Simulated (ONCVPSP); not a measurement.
# An ONCV potential for gold, from input to tests

Task: generate the file, and judge it by its errors in other configurations, its logarithmic derivatives, its ghosts and its cutoff.

Method: ONCVPSP 4.0.1.1 (patched build), PBE, scalar-relativistic.

## (1) Settings

The settings as typed:

| Item | Value |
| --- | --- |
| element | gold (Au, Z = 79) |
| type | optimised norm-conserving Vanderbilt (ONCV) |
| frozen core | [Kr] 4d10 4f14 5s2 |
| valence charge | 17 |
| reference configuration | 5p6 5d10 6s1 |
| partial waves | 6s: rc 2.55 bohr, ncon 4, nbas 7, qcut 2.9 1/bohr, 1 projector; 5p: rc 1.10 bohr, ncon 5, nbas 8, qcut 7.6 1/bohr, 2 projectors, debl 3.7 Ha; 5d: rc 1.40 bohr, ncon 3, nbas 8, qcut 6.6 1/bohr, 1 projector |
| local potential | polynomial inside 0.70 bohr (lpopt 3, dvloc0 2 Ha) |
| core correction | not asked for |

An earlier all-electron run gives the scale for the radii.

All-electron outer shells of the reference configuration (PBE, scalar-relativistic, ld1.x):

```csv
shell,level (eV),outermost node (bohr),outermost maximum (bohr)
4f,-81.12,–,0.37
5p,-59.78,0.52,0.96
5d,-6.88,0.56,1.21
6s,-5.76,1.11,2.32
6p,-0.77,1.32,3.64
```

## (2) Generation

Au.dat

```
# ATOM AND REFERENCE CONFIGURATION
# atsym  z   nc   nv     iexc    psfile
  Au 79.00   11    3        4      upf
#
#   n    l    f
    1    0    2.00
    2    0    2.00
    2    1    6.00
    3    0    2.00
    3    1    6.00
    3    2   10.00
    4    0    2.00
    4    1    6.00
    4    2   10.00
    4    3   14.00
    5    0    2.00
    5    1    6.00
    5    2   10.00
    6    0    1.00
#
# PSEUDOPOTENTIAL AND OPTIMIZATION
# lmax
    2
#
#   l,   rc,      ep,       ncon, nbas, qcut
    0    2.55    0.00    4    7    2.90
    1    1.10    0.00    5    8    7.60
    2    1.40    0.00    3    8    6.60
#
# LOCAL POTENTIAL
# lloc, lpopt,  rc(5),   dvloc0
    4    3    0.70    2.00
#
# VANDERBILT-KLEINMAN-BYLANDER PROJECTORs
# l, nproj, debl
    0    1    2.70
    1    2    3.70
    2    1    3.50
#
# MODEL CORE CHARGE
# icmod, fcfact, rcfact
    0    0.00    0.00
#
# LOG DERIVATIVE ANALYSIS
# epsh1, epsh2, depsh
   -4.00    5.00    0.02
#
# OUTPUT GRID
# rlmax, drl
    6.00    0.01
#
# TEST CONFIGURATIONS
# ncnf
    4
# nvcnf
#   n    l    f
    3
    5    1    6.00
    5    2   10.00
    6    0    0.00
#
    3
    5    1    6.00
    5    2    9.00
    6    0    0.00
#
    3
    5    1    6.00
    5    2    8.00
    6    0    0.00
#
    4
    5    1    6.00
    5    2    9.00
    6    0    1.00
    6    1    1.00
#
```

Launch:

```bash
$ oncvpsp.x < Au.dat > Au.out
```

Output in Au.out (without the consistency checks and plot data):

```text
ONCVPSP  (Optimized Norm-Conservinng Vanderbilt PSeudopotential)
scalar-relativistic version 4.0.1.1, modified

#   n    l    f        energy (Ha)
    1    0    2.00    -2.9689259E+03
    2    0    2.00    -5.2382240E+02
    2    1    6.00    -4.5276778E+02
    3    0    2.00    -1.2363495E+02
    3    1    6.00    -1.0302982E+02
    3    2   10.00    -8.1043342E+01
    4    0    2.00    -2.6835011E+01
    4    1    6.00    -2.0080110E+01
    4    2   10.00    -1.1976524E+01
    4    3   14.00    -2.9811731E+00
    5    0    2.00    -3.9824900E+00
    5    1    6.00    -2.1969617E+00
    5    2   10.00    -2.5273410E-01
    6    0    1.00    -2.1176012E-01

Reference configufation results
  iterations    27
  all-electron total energy (Ha)   -1.90118705D+04

Begin loop to  construct optimized pseudo wave functions
and semi-local pseudopoentials for all angular momenta

Calculating optimized projector #   1

 for l=   0

    Fraction of norm inside rc  0.444788
    Optimizing pswf for qcut=   2.90 a_B^-1,  ecut=   4.20 Ha
    Residual kinetic energy error=  1.12D-03 Ha

    Energy error per electron        Cutoff
         Ha          eV             Ha
         0.01000     0.27211        2.71
         0.00100     0.02721        4.33
         0.00010     0.00272       15.41
         0.00001     0.00027       19.22

   Wellstate for l =  1  n =  7
     eigenvalue =   1.5030
     asymptotic potential =   2.0030
     half-point radius =  3.7023

Calculating optimized projector #   1

 for l=   1

    Fraction of norm inside rc  0.569534
    Optimizing pswf for qcut=   7.61 a_B^-1,  ecut=  28.99 Ha
    Residual kinetic energy error=  1.92D-02 Ha

    Energy error per electron        Cutoff
         Ha          eV             Ha
         0.01000     0.27211       33.83
         0.00100     0.02721      121.06
         0.00010     0.00272      151.89
         0.00001     0.00027      171.30

Calculating optimized projector #   2

 for l=   1

    Fraction of norm inside rc  0.040569
    Optimizing pswf for qcut=   7.61 a_B^-1,  ecut=  28.99 Ha
    Residual kinetic energy error=  4.15D-03 Ha

    Energy error per electron        Cutoff
         Ha          eV             Ha
         0.01000     0.27211       23.21
         0.00100     0.02721       61.32
         0.00010     0.00272      191.36
         0.00001     0.00027      222.02

Calculating optimized projector #   1

 for l=   2

    Fraction of norm inside rc  0.454321
    Optimizing pswf for qcut=   6.61 a_B^-1,  ecut=  21.87 Ha
    Residual kinetic energy error=  2.46D-04 Ha

    Energy error per electron        Cutoff
         Ha          eV             Ha
         0.01000     0.27211       15.43
         0.00100     0.02721       19.59
         0.00010     0.00272       24.41
         0.00001     0.00027       79.09

Construct Vanderbilt / Kleinmman-Bylander projectors

B matrix Hermiticity error, ll=   1
   1   2   -6.0758E-04

  Orthonormal projector coefficients  2.8314E+01  7.6848E+00

Pseudoatom total energy -101.737399

Diagnostic tests using Vanderbilt-Kleinman-Bylander pseudopotentials
  1 or more projectors used as specified by nproj input data

   l    rcore       rmatch      e in        delta e   norm test  slope test

   0   2.5573214   2.6349672  -0.2117601  -0.0000007   0.9999995   1.0000063

   1   1.1001959   1.1336002  -2.1969617  -0.0000484   1.0002120   1.0002660
   1   1.1001959   1.1336002   1.5030383  -0.0000046   1.0007797   1.0007797

   2   1.4060062   1.4486956  -0.2527341  -0.0000120   0.9999987   0.9999545

 Testing for bound ghosts
   n   l    E NL Schr. Eq   E Basis Diag.   E Cutoff

       0                      -24.120391     19.17  WARNING - GHOST(-)
       0                       -3.517451     19.17  WARNING - GHOST(-)
   1   0       -0.211761       -0.210221     19.17

   2   1       -2.197010       -2.196081    249.52

   3   2       -0.252746       -0.242347    130.24

 Testing for highly-localized positive-energy ghosts
       l    <radius>/rc     E Basis Diag.   E Cutoff

       1        0.604287        8.646740    249.52  WARNING - GHOST(+)

Test configuration 0

   n   l     f        eae           eps        diff
   1   0  2.0000-2968.92589778
   2   0  2.0000 -523.82239757
   2   1  6.0000 -452.76777819
   3   0  2.0000 -123.63495332
   3   1  6.0000 -103.02982059
   3   2 10.0000  -81.04334170
   4   0  2.0000  -26.83501075
   4   1  6.0000  -20.08010982
   4   2 10.0000  -11.97652401
   4   3 14.0000   -2.98117312
   5   0  2.0000   -3.98249004
   5   1  6.0000   -2.19696170   -2.19701012   -4.84D-05
   5   2 10.0000   -0.25273410   -0.25274607   -1.20D-05
   6   0  1.0000   -0.21176012   -0.21176087   -7.50D-07

    Total energies and differences
      AE_ref= -1.90118705D+04  AE_tst= -1.90118705D+04  dif=  0.00D+00
      PS_ref= -1.01737399D+02  PS_tst= -1.01737399D+02  dif= -8.53D-14
      PSP excitation error=  8.53D-14

Test configuration 1

   n   l     f        eae           eps        diff
   1   0  2.0000-2969.23845579
   2   0  2.0000 -524.13205489
   2   1  6.0000 -453.07748944
   3   0  2.0000 -123.94533868
   3   1  6.0000 -103.34021348
   3   2 10.0000  -81.35347159
   4   0  2.0000  -27.14592613
   4   1  6.0000  -20.39101133
   4   2 10.0000  -12.28732625
   4   3 14.0000   -3.29206627
   5   0  2.0000   -4.29519845
   5   1  6.0000   -2.51159431   -2.50979608    1.80D-03
   5   2 10.0000   -0.56330305   -0.56310319    2.00D-04

    Total energies and differences
      AE_ref= -1.90118705D+04  AE_tst= -1.90115247D+04  dif=  3.46D-01
      PS_ref= -1.01737399D+02  PS_tst= -1.01391157D+02  dif=  3.46D-01
      PSP excitation error= -4.73D-04

Test configuration 2

   n   l     f        eae           eps        diff
   1   0  2.0000-2969.72618425
   2   0  2.0000 -524.62115712
   2   1  6.0000 -453.56656093
   3   0  2.0000 -124.43344283
   3   1  6.0000 -103.82830940
   3   2 10.0000  -81.84179869
   4   0  2.0000  -27.63340372
   4   1  6.0000  -20.87845512
   4   2 10.0000  -12.77477372
   4   3 14.0000   -3.77917787
   5   0  2.0000   -4.77767282
   5   1  6.0000   -2.98759060   -2.98533697    2.25D-03
   5   2  9.0000   -1.00452237   -1.00383870    6.84D-04

    Total energies and differences
      AE_ref= -1.90118705D+04  AE_tst= -1.90107453D+04  dif=  1.13D+00
      PS_ref= -1.01737399D+02  PS_tst= -1.00612085D+02  dif=  1.13D+00
      PSP excitation error= -1.48D-04

Test configuration 3

   n   l     f        eae           eps        diff
   1   0  2.0000-2970.27701397
   2   0  2.0000 -525.17380356
   2   1  6.0000 -454.11921575
   3   0  2.0000 -124.98366221
   3   1  6.0000 -104.37851569
   3   2 10.0000  -82.39247151
   4   0  2.0000  -28.18194718
   4   1  6.0000  -21.42687137
   4   2 10.0000  -13.32310224
   4   3 14.0000   -4.32673582
   5   0  2.0000   -5.31599183
   5   1  6.0000   -3.51618655   -3.51359671    2.59D-03
   5   2  8.0000   -1.49306472   -1.49189391    1.17D-03

    Total energies and differences
      AE_ref= -1.90118705D+04  AE_tst= -1.90095003D+04  dif=  2.37D+00
      PS_ref= -1.01737399D+02  PS_tst= -9.93677668D+01  dif=  2.37D+00
      PSP excitation error=  5.08D-04

Test configuration 4

   n   l     f        eae           eps        diff
   1   0  2.0000-2969.11377668
   2   0  2.0000 -524.01325365
   2   1  6.0000 -452.95851115
   3   0  2.0000 -123.82514861
   3   1  6.0000 -103.21999912
   3   2 10.0000  -81.23380354
   4   0  2.0000  -27.02475652
   4   1  6.0000  -20.26985767
   4   2 10.0000  -12.16635749
   4   3 14.0000   -3.17080798
   5   0  2.0000   -4.16856026
   5   1  6.0000   -2.37722152   -2.37741028   -1.89D-04
   5   2  9.0000   -0.40393353   -0.40381324    1.20D-04
   6   0  1.0000   -0.29933211   -0.29894629    3.86D-04
   6   1  1.0000   -0.07682554   -0.07682008    5.46D-06

    Total energies and differences
      AE_ref= -1.90118705D+04  AE_tst= -1.90115950D+04  dif=  2.76D-01
      PS_ref= -1.01737399D+02  PS_tst= -1.01462004D+02  dif=  2.75D-01
      PSP excitation error=  1.16D-04
```

It took 3.7 s on 1 thread of Neoverse-V2, shared host.

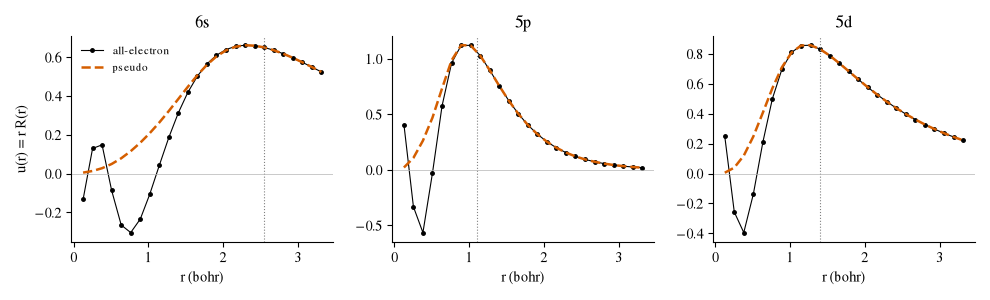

All-electron and pseudo partial waves (6s, 5p, 5d), with the matching radii dotted. The curves join 26 sampled radii, too few to resolve the innermost nodes.

## (3) Transferability, from the output's test configurations

The tests as a table, with energies relative to 5p6 5d10 6s1.

| valence configuration | charge | ΔE all-electron (eV) | error AE − PS (meV) |
| --- | --- | --- | --- |
| 5p6 5d10 6s0 | +1 | 9.409 | -13 |
| 5p6 5d9 6s0 | +2 | 30.617 | -4.0 |
| 5p6 5d8 6s0 | +3 | 64.495 | +14 |
| 5p6 5d9 6s1 6p1 | 0 | 7.497 | +3.2 |

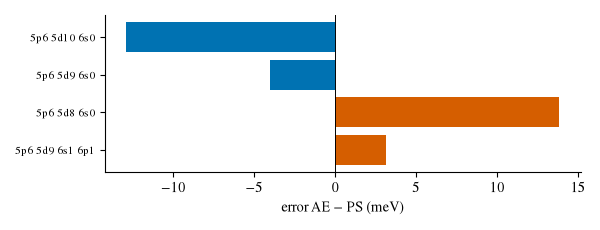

Error of the potential in each test configuration.

## (4) Does it scatter like the atom?

Taken from the files of the generation run. The phase is arctan(r·R′/R) of the radial function R, unwrapped, with energies in Ha. A pole is an energy at which the radial function vanishes at the test radius. The pseudo phase is shifted by a multiple of π to meet the all-electron one at the reference energy. Levels narrower than the energy grid can be missing from the poles. The last column is the largest difference on the grid between −0.5 and +0.5 Ha.

```tsv
channel	radius (bohr)	reference (Ha)	poles AE	poles PS	window around the reference with phases within 0.05 rad (Ha)	largest difference near zero (rad)
s	2.59	-0.21	0.79	-3.50, 0.75, 4.10	-3.5 to 1.5	0.004
p	1.11	-2.20	3.08	3.08	the whole range	0.000
d	1.42	-0.25	2.53	2.30	below 3.3	0.001
```

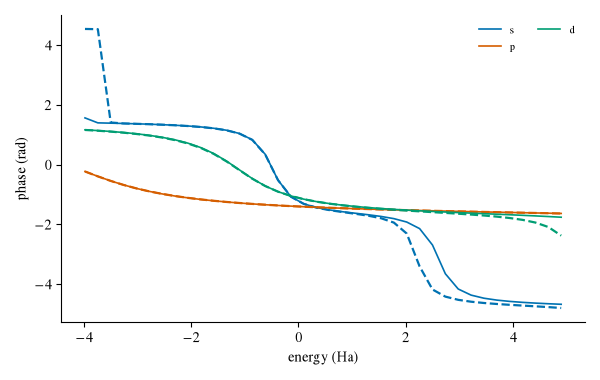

Phases by channel: all-electron solid, pseudo dashed.

## (5) Plane-wave cutoff and ghosts

Read off the output, the cutoffs (Ha) at which the residual kinetic energy of the hardest occupied pseudo-wave falls to 1 and 0.1 mHa per electron: 121 Ha and 152 Ha.

The program's own ghost test: GHOST(-) flagged for s at -656.3 eV, s at -95.7 eV; GHOST(+) flagged for p at 235.3 eV.

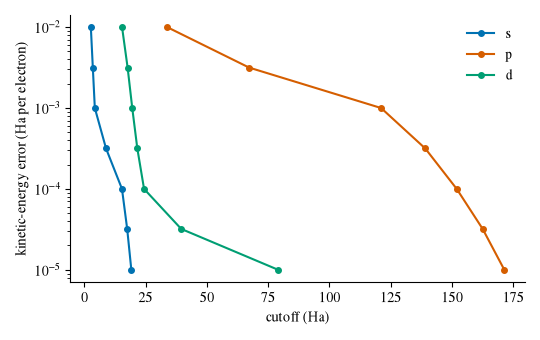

Convergence profile of the first projector's wave in each channel.

## (6) What came out

| quantity | value |
| --- | --- |
| cutoffs for 1 and 0.1 mHa per electron, occupied waves | 121 Ha and 152 Ha |
| bound ghosts | s at -656.35 eV, s at -95.71 eV |
| GHOST(+) flags | p at 235 eV |
| largest test error (AE − PS) | +14 meV, for 5p6 5d8 6s0 |
| largest phase difference near zero energy, channels read | 0.004 rad |

**Reading.** It has a bound ghost (s), a state that the atom doesn't have, and that rules the file out. By total energies transferability is good: the largest error is 14 meV on 64.5 eV, for 5p6 5d8 6s0. Atomic tests can pass in spite of a ghost, since they solve only for the levels asked. By its cutoff, 121 Ha for the looser tolerance, it is very hard. At the looser tolerance the 5p wave is the slowest; 5d needs 20 Ha. Near zero energy the phases of the channels with partial waves agree within 0.004 rad. The pseudo curves have a pole with no partner nearby in the atom's: s at -3.50 Ha. The program also flags highly localised states, GHOST(+) (p).
